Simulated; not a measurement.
**Geometry relaxation, with input and output: FeCo5 (part 1 of 4)**

FeCo5 (P4/mmm, 6 atoms in the cell), computed with DFT, PBE, plane waves, PAW, spin-polarised.

The structure was made by a generator, so it may or may not be a known phase. Some settings of this run were made unusual or wrong on purpose. Figures and captions count atoms from 1; the log counts them from 0 in places.

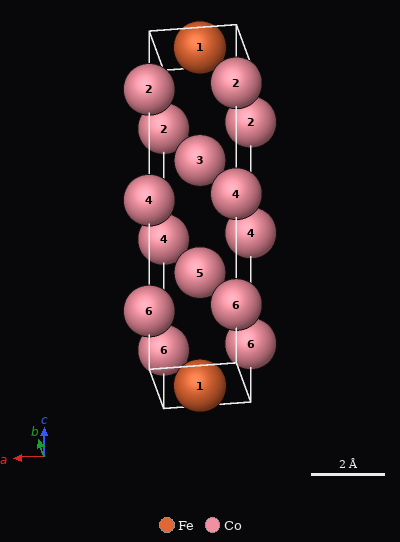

Fig. 1: The structure as given in the input (spheres-only view of the cell of the calculation, seen at an oblique angle; atoms are numbered from 1 in the order of the input). An atom can appear more than once, as a periodic image.

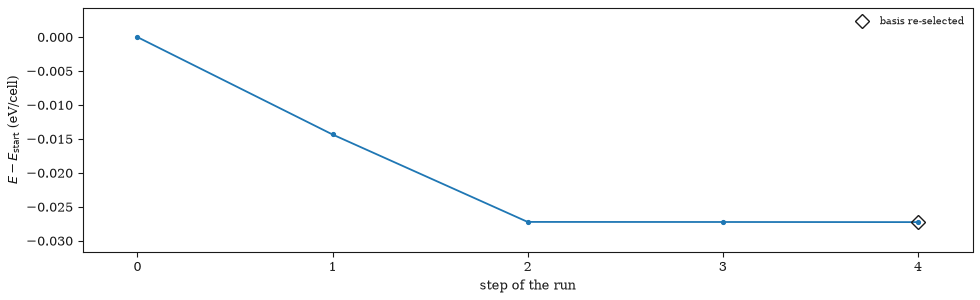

Fig. 2: Progress of the relaxation, step by step (the first geometry is step 0 here and step 1 in the log).

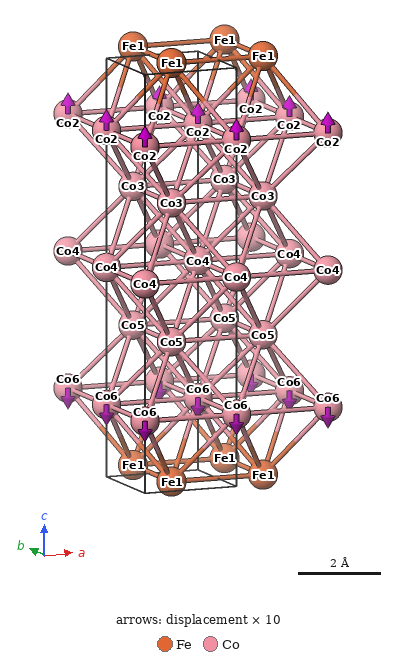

Fig. 3: The starting structure with the displacements (without the part carried along by the change of the cell) as pink arrows, magnified 10 times (ball-and-stick view of the cell of the calculation, repeated 2 × 2 × 1, seen slightly off an axis). Over 3 geometry steps the energy falls by 27.2 meV per cell of the calculation. The largest force component goes from 0.5 to 0.0007 eV/Å. Pressure: 8.81 GPa at the start and 8.05 GPa at the end. The largest moves relative to the cell, 0.054 Å, are those of Co2 and Co6. Fe stays in place. The drawn cell changes at constant volume: a = b 2.442 → 2.449 Å (+0.3 %), c 10.471 → 10.409 Å (−0.6 %). Distances before and after: Fe1–Co2 2.497 → 2.454 Å, Co2–Co3 2.420 → 2.451 Å, Fe1–Fe1 2.442 → 2.449 Å, Co2–Co2 2.442 → 2.449 Å. The space group stays P4/mmm (No. 123). A last SCF at the same geometry on a re-selected plane-wave basis shifts the energy by next to nothing (0.0 meV per cell of the calculation). (Atoms are counted from 1 in the order of the input.)

These pictures come from the run below.

### The input
```yaml
crystal:
  lattice:
    - [2.4417635553, 0.0, 0.0]
    - [0.0, 2.4417635553, 0.0]
    - [0.0, 0.0, 10.4708372967]
  atoms:
    - { symbol: Fe, position: [0.5, 0.5, 0.0], spin: 2.83 }
    - { symbol: Co, position: [0.0, 0.0, 0.8277067502], spin: 1.85 }
    - { symbol: Co, position: [0.5, 0.5, 0.665764215], spin: 1.91 }
    - { symbol: Co, position: [0.0, 0.0, 0.5], spin: 1.93 }
    - { symbol: Co, position: [0.5, 0.5, 0.334235785], spin: 1.91 }
    - { symbol: Co, position: [0.0, 0.0, 0.1722932498], spin: 1.85 }
basis:
  ecutwfc: 420
kpoints:
  mp_grid: { grid: [14, 14, 4] }
hamiltonian:
  xc: pbe
scf:
  occupations: { method: gaussian, width: 1.0 }
  max_iter: 80
output:
  forces: true
  eigenvalues: true
  stress: true
magnetization:
  spin_polarized: true
relax:
  adjacent_minimum: "off"
  f_tol: 0.01
  max_steps: 30
  cell: { stress_tol: 0.1, fix: [volume] }
```

Run as:
```bash
dft run input.yaml --threads 4 --pin off --max-ram 8192MiB --backend cpu --events-out ev --progress --plain --runs-dir out
```

### Log
```
The last accepted step is kept in [file] (removed where the run ends without a failure and the disk answers)
band count auto-derived: 71 (N_el = 101.0; filled up to band 51; 68 by the electrons, moments and atoms)
Engine: dft, x86_64-unknown-linux-gnu
Pseudopotentials: kind: paw
Pseudopotential: Fe, paw, valence charge 16, recommended cutoff 420 eV (normal), Fe.paw
Pseudopotential: Co, paw, valence charge 17, recommended cutoff 420 eV (normal), Co.paw
Functional definition: PBE
  parameter kappa = 0.804
  parameter beta = 0.06672455060314922
  exchange = pbe_x(kappa = kappa, mu = beta*pi^2/3)
  correlation = pbe_c(beta = beta)
Crystal: 6 atoms, lattice volume = 62.429 Å³
Basis set: ecut = 420 eV, 1195 PW (Γ), exchange–correlation on 36×36×144 points (8 copies of the dense FFT grid, shifted against one another)
Bands: 71, of which v1, the nominal top of the filled ones, is band 51 counted from 1 (50 counted from 0)
Symmetry: 16 space group operations
Space group: P4/mmm (ITA 123), of the structure as read, at distance tolerance 4.0e-5 Å
Magnetic group: BNS 123.339 (UNI 999), of the structure as read, at distance tolerance 4.0e-5 Å
k-points: 108 of 784
Non-local potential: Fe, projectors of the file, l = 0: 3, l = 1: 2, l = 2: 3, l = 3: 1
Non-local potential: Co, projectors of the file, l = 0: 3, l = 1: 2, l = 2: 3, l = 3: 1
PAW form: soft (Blöchl's): semilocal exchange-correlation on the pseudo side does not see the compensation charge
PAW one-centre angular grid: Fe, 590 points (default); XC on 64 Gauss nodes
PAW one-centre angular grid: Co, 590 points (default); XC on 64 Gauss nodes
Initial density: superposition of atomic densities (chi_scale 0.1, normalization cell)
Starting moments: Σ|m| = 12.28 μB on 6 of 6 sites
Initial wavefunctions: pseudopotential atomic-orbital guess
Functional: x = pbe(κ = 0.804, μ = 0.2195149727645171), c = pbe(β = 0.06672455060314922)
SCF iter   1: F=—  HF=-30110.788441 eV  |F-HF|=—  |Δ(HF+E_count)|=         —  Δρ=7.73e-2 (↑7.66e-2 ↓7.73e-2)  dr2=8.36e0  dr2_m=1.92e-1  M=10.308 μB ∫|m|=10.622 μB  β_m=0.30  ethr=3.10e-3  ⟨swp⟩=5.1  Hψ=47139  notcnv=0
Mixer restart at iter 1: flushing history
preconditioner: auto → Kerker (q_TF=auto, 2.956 Å⁻¹)  [metal: Δε(μ)=0.001 eV  Ē_g=10.397 eV  σ=1.000 eV  W_gap=0.00  n_scr=28 (ndim 8)  ℏωp=34.2 eV  f_vac=0.000  D(μ)=7.27/eV (n_scr^D=102)]
spin=Collinear: Kerker preconditioning applied to the charge; magnetization (m = ρ↑ − ρ↓) channel mixes plain (no charge-response kernel on spin).
SCF iter   2: F=—  HF=-30108.292452 eV  |F-HF|=—  |Δ(HF+E_count)|=    2.50e0  Δρ=2.31e-2 (↑2.11e-2 ↓2.31e-2)  dr2=6.22e-1  dr2_m=9.94e-2  M=10.221 μB ∫|m|=10.597 μB  β_m=0.34  ethr=3.10e-3  ⟨swp⟩=2.1  Hψ=24784  notcnv=0  defer=48
SCF iter   3: F=—  HF=-30110.138798 eV  |F-HF|=—  |Δ(HF+E_count)|=    1.85e0  Δρ=1.55e-2 (↑1.14e-2 ↓1.55e-2)  dr2=6.03e-2  dr2_m=6.63e-2  M=9.908 μB ∫|m|=10.367 μB  β_m=0.57  ethr=6.16e-4  ⟨swp⟩=1.0  Hψ=15746  notcnv=0  defer=92
SCF iter   4: F=—  HF=-30112.824263 eV  |F-HF|=—  |Δ(HF+E_count)|=         —  Δρ=1.14e-1 (↑1.14e-1 ↓1.04e-1)  dr2=7.95e-2  dr2_m=6.83e0  M=5.803 μB ∫|m|=6.233 μB  β_m=1.00  ethr=5.97e-5  ⟨swp⟩=2.0  Hψ=27838  notcnv=0  defer=2  κ⁻¹=3.3e-3(r=2)
SCF iter   5: F=—  HF=-30113.366127 eV  |F-HF|=—  |Δ(HF+E_count)|=   5.42e-1  Δρ=7.38e-2 (↑7.38e-2 ↓3.00e-2)  dr2=3.18e0  dr2_m=8.46e-1  M=5.904 μB ∫|m|=6.263 μB  β_m=0.57  ethr=4.95e-5  ⟨swp⟩=3.7  Hψ=38624  notcnv=0  defer=620
SCF iter   6: F=—  HF=-30111.484848 eV  |F-HF|=—  |Δ(HF+E_count)|=    1.88e0  Δρ=5.11e-2 (↑2.88e-2 ↓5.11e-2)  dr2=1.96e0  dr2_m=3.82e-1  M=5.982 μB ∫|m|=6.269 μB  β_m=0.52  ethr=4.95e-5  ⟨swp⟩=3.7  Hψ=39203  notcnv=0  defer=181
SCF iter   7: F=—  HF=-30112.089725 eV  |F-HF|=—  |Δ(HF+E_count)|=   6.05e-1  Δρ=4.22e-2 (↑1.21e-2 ↓4.22e-2)  dr2=9.82e-1  dr2_m=1.85e-1  M=5.975 μB ∫|m|=6.272 μB  β_m=0.49  ethr=4.95e-5  ⟨swp⟩=2.0  Hψ=28377  notcnv=0  defer=52
SCF iter   8: F=—  HF=-30112.606198 eV  |F-HF|=—  |Δ(HF+E_count)|=   5.16e-1  Δρ=2.28e-2 (↑2.08e-2 ↓2.28e-2)  dr2=3.00e-2  dr2_m=2.64e-1  M=5.349 μB ∫|m|=5.627 μB  β_m=0.60  ethr=4.95e-5  ⟨swp⟩=2.0  Hψ=29231  notcnv=0  defer=29
SCF iter   9: F=—  HF=-30113.207812 eV  |F-HF|=—  |Δ(HF+E_count)|=   6.02e-1  Δρ=3.23e-2 (↑3.23e-2 ↓8.68e-3)  dr2=3.18e-1  dr2_m=1.77e-1  M=4.444 μB ∫|m|=4.734 μB  β_m=0.49  ethr=2.97e-5  ⟨swp⟩=2.1  Hψ=28613  notcnv=0  defer=32
SCF iter  10: F=—  HF=-30113.208492 eV  |F-HF|=—  |Δ(HF+E_count)|=   6.80e-4  Δρ=2.26e-2 (↑2.26e-2 ↓1.55e-2)  dr2=5.44e-1  dr2_m=2.20e-2  M=3.638 μB ∫|m|=3.902 μB  β_m=0.66  ethr=2.97e-5  ⟨swp⟩=2.0  Hψ=28999  notcnv=0  defer=44
SCF iter  11: F=—  HF=-30113.112608 eV  |F-HF|=—  |Δ(HF+E_count)|=   9.59e-2  Δρ=5.62e-3 (↑5.62e-3 ↓1.55e-3)  dr2=2.47e-2  dr2_m=6.08e-3  M=3.860 μB ∫|m|=4.134 μB  β_m=0.77  ethr=2.97e-5  ⟨swp⟩=2.0  Hψ=27760  notcnv=0  defer=31
SCF iter  12: F=—  HF=-30113.114828 eV  |F-HF|=—  |Δ(HF+E_count)|=   2.22e-3  Δρ=3.56e-3 (↑3.56e-3 ↓1.72e-3)  dr2=7.30e-3  dr2_m=2.29e-3  M=3.560 μB ∫|m|=3.807 μB  β_m=0.78  ethr=2.45e-5  ⟨swp⟩=1.3  Hψ=17518  notcnv=0  defer=31
SCF iter  13: F=—  HF=-30113.116981 eV  |F-HF|=—  |Δ(HF+E_count)|=   2.15e-3  Δρ=2.09e-3 (↑1.34e-3 ↓2.09e-3)  dr2=3.82e-3  dr2_m=7.92e-4  M=3.471 μB ∫|m|=3.704 μB  β_m=0.89  ethr=7.23e-6  ⟨swp⟩=2.0  Hψ=21038  notcnv=0  defer=30
SCF iter  14: F=—  HF=-30113.117650 eV  |F-HF|=—  |Δ(HF+E_count)|=   6.70e-4  Δρ=2.46e-3 (↑1.55e-3 ↓2.46e-3)  dr2=3.59e-3  dr2_m=1.65e-3  M=3.447 μB ∫|m|=3.677 μB  β_m=0.94  ethr=3.78e-6  ⟨swp⟩=2.0  Hψ=25750  notcnv=0  defer=29
SCF iter  15: F=—  HF=-30113.117340 eV  |F-HF|=—  |Δ(HF+E_count)|=   3.10e-4  Δρ=1.51e-3 (↑1.51e-3 ↓1.35e-3)  dr2=3.31e-3  dr2_m=9.73e-5  M=3.425 μB ∫|m|=3.653 μB  β_m=0.97  ethr=3.56e-6  ⟨swp⟩=2.2  Hψ=21413  notcnv=0  defer=28
SCF iter  16: F=—  HF=-30113.117326 eV  |F-HF|=—  |Δ(HF+E_count)|=   1.49e-5  Δρ=6.38e-4 (↑4.76e-4 ↓6.38e-4)  dr2=2.53e-4  dr2_m=7.53e-5  M=3.415 μB ∫|m|=3.641 μB  β_m=0.95  ethr=3.28e-6  ⟨swp⟩=2.0  Hψ=20946  notcnv=0  defer=31
SCF iter  17: F=—  HF=-30113.117293 eV  |F-HF|=—  |Δ(HF+E_count)|=   3.28e-5  Δρ=4.54e-4 (↑4.54e-4 ↓2.54e-4)  dr2=5.96e-5  dr2_m=6.37e-5  M=3.385 μB ∫|m|=3.609 μB  β_m=0.98  ethr=2.50e-7  ⟨swp⟩=2.1  Hψ=21170  notcnv=0  defer=29
SCF iter  18: F=—  HF=-30113.117289 eV  |F-HF|=—  |Δ(HF+E_count)|=   3.33e-6  Δρ=2.26e-4 (↑2.26e-4 ↓1.30e-4)  dr2=6.34e-5  dr2_m=2.66e-6  M=3.340 μB ∫|m|=3.561 μB  β_m=0.96  ethr=5.90e-8  ⟨swp⟩=2.0  Hψ=26256  notcnv=0  defer=31
SCF iter  19: F=—  HF=-30113.117294 eV  |F-HF|=—  |Δ(HF+E_count)|=   4.91e-6  Δρ=3.21e-4 (↑2.31e-4 ↓3.21e-4)  dr2=1.13e-4  dr2_m=1.07e-5  M=3.336 μB ∫|m|=3.556 μB  β_m=0.75  ethr=5.90e-8  ⟨swp⟩=2.0  Hψ=26323  notcnv=0  defer=29
SCF iter  20: F=—  HF=-30113.117287 eV  |F-HF|=—  |Δ(HF+E_count)|=   7.36e-6  Δρ=1.21e-4 (↑1.01e-4 ↓1.21e-4)  dr2=1.94e-5  dr2_m=1.78e-6  M=3.338 μB ∫|m|=3.558 μB  β_m=0.88  ethr=5.90e-8  ⟨swp⟩=2.4  Hψ=20551  notcnv=0  defer=29
SCF iter  21: F=—  HF=-30113.117287 eV  |F-HF|=—  |Δ(HF+E_count)|=   3.09e-7  Δρ=1.13e-4 (↑7.89e-5 ↓1.13e-4)  dr2=7.03e-6  dr2_m=3.63e-6  M=3.338 μB ∫|m|=3.559 μB  β_m=0.80  ethr=1.92e-8  ⟨swp⟩=2.3  Hψ=19857  notcnv=0  defer=29
SCF iter  22: F=—  HF=-30113.117286 eV  |F-HF|=—  |Δ(HF+E_count)|=   5.74e-7  Δρ=4.11e-5 (↑2.65e-5 ↓4.11e-5)  dr2=1.19e-6  dr2_m=3.24e-7  M=3.344 μB ∫|m|=3.565 μB  β_m=0.90  ethr=6.96e-9  ⟨swp⟩=2.1  Hψ=19845  notcnv=0  defer=29
SCF iter  23: F=—  HF=-30113.117286 eV  |F-HF|=—  |Δ(HF+E_count)|=   2.59e-8  Δρ=4.13e-5 (↑3.35e-5 ↓4.13e-5)  dr2=1.15e-6  dr2_m=5.86e-7  M=3.347 μB ∫|m|=3.568 μB  β_m=0.95  ethr=1.17e-9  ⟨swp⟩=2.2  Hψ=19802  notcnv=0  defer=29
SCF iter  24: F=-30113.117275 eV  HF=-30113.117287 eV  |F-HF|=1.15e-5  |Δ(HF+E_count)|=   8.57e-7  Δρ=9.37e-5 (↑9.37e-5 ↓7.37e-5)  dr2=1.26e-5  dr2_m=2.57e-7  M=3.349 μB ∫|m|=3.570 μB  β_m=0.70  ethr=1.13e-9  ⟨swp⟩=2.0  Hψ=27709  notcnv=0  defer=29  recentre
SCF iter  25: F=-30113.117286 eV  HF=-30113.117286 eV  |F-HF|=7.29e-8  |Δ(HF+E_count)|=   9.11e-7  Δρ=7.64e-6 (↑7.34e-6 ↓7.64e-6)  dr2=7.96e-8  dr2_m=2.70e-9  M=3.350 μB ∫|m|=3.571 μB  β_m=0.73  ethr=1.13e-9  ⟨swp⟩=2.0  Hψ=27527  notcnv=0  defer=29
SCF iter  26: F=-30113.117286 eV  HF=-30113.117286 eV  |F-HF|=4.19e-7  |Δ(HF+E_count)|=   3.36e-9  Δρ=1.56e-5 (↑1.21e-5 ↓1.56e-5)  dr2=5.07e-7  dr2_m=3.79e-9  M=3.350 μB ∫|m|=3.571 μB  β_m=0.73  ethr=7.88e-11  ⟨swp⟩=2.0  Hψ=27091  notcnv=0  defer=29
SCF iter  27: F=-30113.117286 eV  HF=-30113.117286 eV  |F-HF|=9.76e-8  |Δ(HF+E_count)|=   1.54e-8  Δρ=5.66e-6 (↑4.29e-6 ↓5.66e-6)  dr2=1.01e-7  dr2_m=4.75e-9  M=3.350 μB ∫|m|=3.571 μB  β_m=0.74  ethr=7.88e-11  ⟨swp⟩=2.0  Hψ=22312  notcnv=0  defer=29
SCF iter  28: F=-30113.117286 eV  HF=-30113.117286 eV  |F-HF|=4.63e-8  |Δ(HF+E_count)|=   3.06e-9  Δρ=1.69e-5 (↑1.69e-5 ↓1.04e-5)  dr2=4.20e-8  dr2_m=9.47e-8  M=3.353 μB ∫|m|=3.574 μB  β_m=0.60  ethr=7.88e-11  ⟨swp⟩=2.0  Hψ=24094  notcnv=0  defer=29
SCF iter  29: F=-30113.117286 eV  HF=-30113.117286 eV  |F-HF|=3.02e-9  |Δ(HF+E_count)|=   3.93e-9  Δρ=3.61e-6 (↑2.42e-6 ↓3.61e-6)  dr2=3.12e-9  dr2_m=4.72e-9  M=3.351 μB ∫|m|=3.572 μB  β_m=0.59  ethr=4.16e-11  ⟨swp⟩=2.0  Hψ=23787  notcnv=0  defer=29
SCF iter  30: F=-30113.117286 eV  HF=-30113.117286 eV  |F-HF|=1.62e-8  |Δ(HF+E_count)|=  4.15e-10  Δρ=1.94e-6 (↑1.74e-6 ↓1.94e-6)  dr2=1.66e-8  dr2_m=4.55e-11  M=3.351 μB ∫|m|=3.572 μB  ethr=3.09e-12  ⟨swp⟩=6.6  Hψ=60230  notcnv=0
at 1 of the mixer's solves, the last at iteration 23, it left a direction of its history that read negative out of its fit and stepped the other way along it
SCF 1 converged in 30 iterations: F = -30113.117286 eV  dr2 = 1.66e-8
  greatest PAW one-centre occupation: 1.000 electrons in one spin orbital (limit 2), on the Fe atom at site 0 (counted from 0), in its partial waves of l = 1
relax step   1: F+E_penalty+E_count = -30113.11728598 eV  Δ(F+E_penalty+E_count) = +0.000e0 eV  max|allowed force component| = 4.966e-1 eV/Å  Δτ_max = 0.0000 Å  P = +8.805 GPa  Ω = 62.429 Å³  fix = [volume]  reactions: volume +8.805 GPa  (30 SCF iters, dr2 threshold 1.00e-7 eV, accepted)
Initial density: handed on by an earlier stage of this run
Starting moments: Σ|m| = 12.28 μB on 6 of 6 sites; this step starts from the density that it was given
Initial wavefunctions: those handed on with the density
iter 1 solved again at ethr=8.18e-6 eV; its pass at ethr=3.10e-3 eV (dr2=8.26e-3 eV) is discarded
```

The run behind this (6 atoms in its input) took 2.1 min of wall time on 4 threads of Intel Xeon Platinum 8488C (Sapphire Rapids), with a peak memory of 1.4 GiB. The host was shared with other jobs. The program was a development build.
